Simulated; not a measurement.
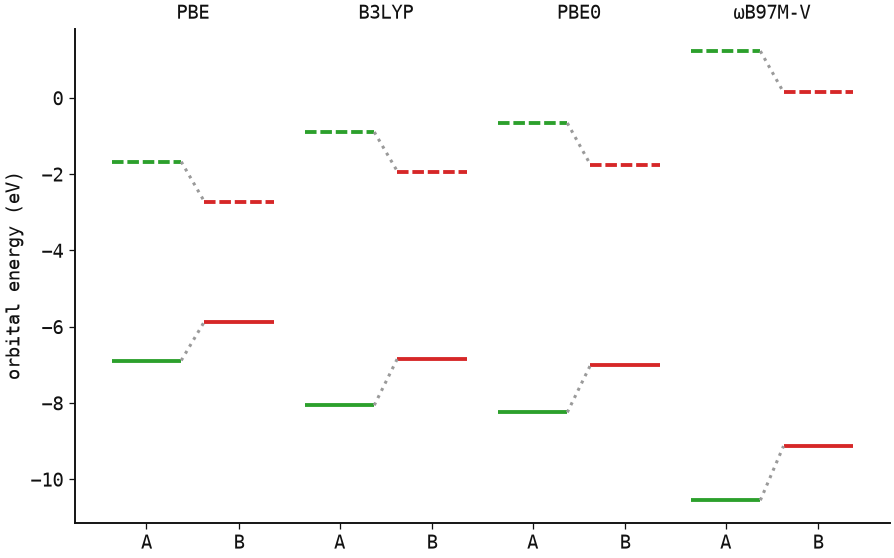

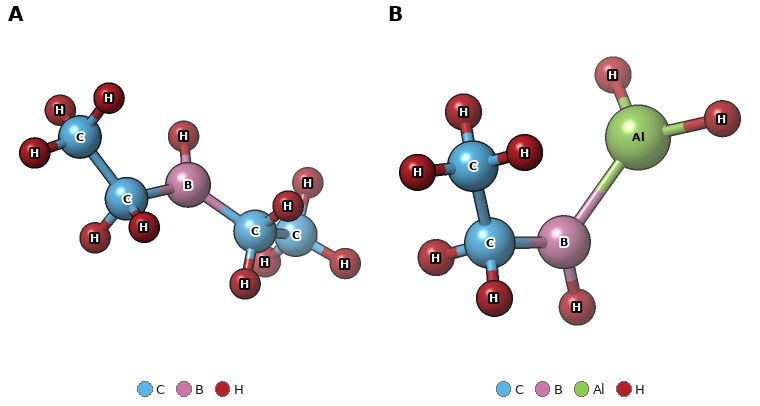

One change: A, C₄H₁₁B (SMILES CCBCC), becomes B, C₂H₈AlB (SMILES CC[BH][AlH2]). C₂H₅ on B is replaced by AlH₂. HOMO (solid) and LUMO (dashed) computed in def2-TZVPP at PBE0-D4/def2-TZVP geometries, both minima by their frequencies, gas phase. Empty levels above zero depend strongly on the basis.

**What does the change do to HOMO and LUMO?**

PBE: the HOMO rises by 1.02 eV, the LUMO falls by 1.05 eV, and the separation goes from 5.21 to 3.15 eV. B3LYP: the HOMO rises by 1.23 eV, the LUMO falls by 1.04 eV, and the separation goes from 7.17 to 4.90 eV. PBE0: the HOMO rises by 1.24 eV, the LUMO falls by 1.10 eV, and the separation goes from 7.59 to 5.25 eV. ωB97M-V: the HOMO rises by 1.42 eV, the LUMO falls by 1.08 eV, and the separation goes from 11.78 to 9.28 eV.

**Do the functionals agree on the effect?**

They agree on the direction for both levels; the HOMO shift lies between 1.02 and 1.42 eV and the LUMO shift between −1.10 and −1.04 eV, while the separations themselves differ by up to 6.6 eV between functionals.

Known limits of this run: one conformer of each flexible molecule.
